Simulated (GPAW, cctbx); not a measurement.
# Spherical atoms fitted to a bonded crystal: MnS

MnS (space group Fm3̄m, No. 225), with a = 5.041 Å. X-ray intensities were simulated from a PBE density from GPAW (a 450 eV cutoff and 6 × 6 × 6 k-points), with known thermal motion and noise (60,000 counts for the strongest reflection, and 1.5 % on top), and then refined in cctbx with spherical atoms, as is usual. The goodness of fit tells how far the misfit exceeds the noise, for three ranges of the data; d is the spacing of the reflecting planes.

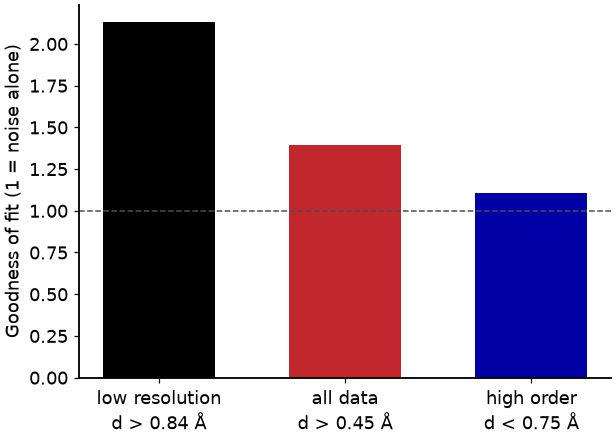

With the low-resolution data alone the goodness of fit is 2.1, with the high-order data 1.1. Electrons moved by bonding scatter mostly to low angles, and spherical atoms can't follow them there. In all three fits the displacement parameters stay within 5 % or three standard uncertainties of the true ones.

| data | unique reflections | goodness of fit | R1 (%) |
| --- | --- | --- | --- |
| low resolution | 15 | 2.13 | 0.34 |
| all data | 58 | 1.39 | 0.29 |
| high order | 40 | 1.11 | 0.29 |

What the underlying runs cost (MnS), on shared hosts:

| program | run | level | atoms | k-mesh | cutoff | hardware | runs | wall time |
| --- | --- | --- | --- | --- | --- | --- | --- | --- |
| GPAW | SCF and density | PBE, spin-polarised | 2 | 6×6×6 | 450 eV | 4 MPI ranks of Arm Neoverse V2 | 1 | 6 s |
| cctbx | simulated reflections | – | – | – | – | 1 thread of Arm Neoverse V2 | 1 | 0.25 s |
| cctbx | refinement | – | – | – | – | 1 thread of Arm Neoverse V2 | 3 | 0.39 to 0.43 s each |

Each time is that of one step. Some steps read the files of earlier runs, which need not all be listed here.
